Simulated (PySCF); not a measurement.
```yaml
atoms:
  - { symbol: C, position_ang: [0.1602, 2.1877, 0.3748] }
  - { symbol: C, position_ang: [-0.3022, 0.9495, 0.4766] }
  - { symbol: C, position_ang: [-1.7295, 0.5875, 0.1423] }
  - { symbol: Si, position_ang: [-1.7781, -1.2815, -0.2464] }
  - { symbol: O, position_ang: [-0.3194, -1.7228, 0.3607] }
  - { symbol: Si, position_ang: [0.7130, -0.5839, 0.9292] }
  - { symbol: C, position_ang: [2.3919, -0.7542, 0.0761] }
  - { symbol: Cl, position_ang: [0.8826, -0.8610, 2.9189] }
  - { symbol: H, position_ang: [1.1807, 2.4340, 0.6151] }
  - { symbol: H, position_ang: [-0.4651, 3.0094, 0.0586] }
  - { symbol: H, position_ang: [-2.1114, 1.2283, -0.6525] }
  - { symbol: H, position_ang: [-2.3455, 0.7908, 1.0226] }
  - { symbol: H, position_ang: [-1.7285, -1.5832, -1.6728] }
  - { symbol: H, position_ang: [-2.7725, -2.0196, 0.5198] }
  - { symbol: H, position_ang: [2.3080, -0.6240, -0.9977] }
  - { symbol: H, position_ang: [3.0867, -0.0114, 0.4521] }
  - { symbol: H, position_ang: [2.8219, -1.7335, 0.2622] }
```

Geometry: GFN2-xTB.

Method: PySCF 2.14.0, PBE0/pcSseg-1, SCF density, gas phase, non-relativistic.

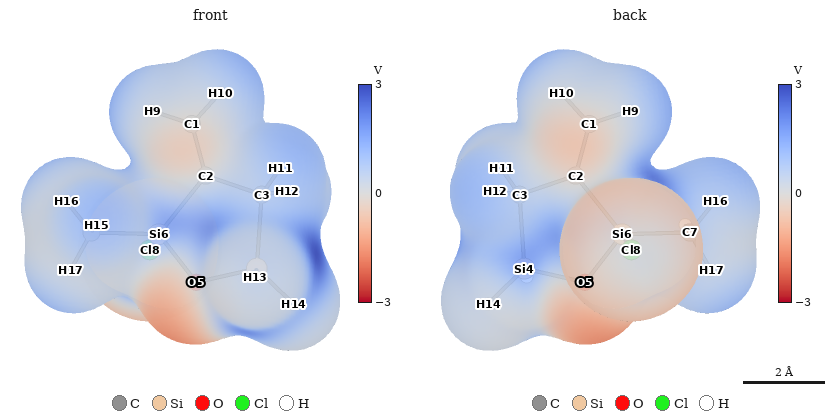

C4H9ClOSi2. The electrostatic potential painted on the density surface at 0.004 e/bohr³, seen from the front and from behind; red is negative and blue positive.

Where is the surface potential most negative and most positive?

Answer. The most negative region (about −1.5 V) lies over O5, the most positive (about +2.6 V) over Si4. O5 is a likely acceptor of a hydrogen bond.

The PBE0/pcSseg-1 NMR shielding run behind this (17 atoms in its input) took 46 s (wall time) on one thread of Arm Neoverse V2, with a peak memory of 0.92 GiB. The host was shared, so the time is rough.
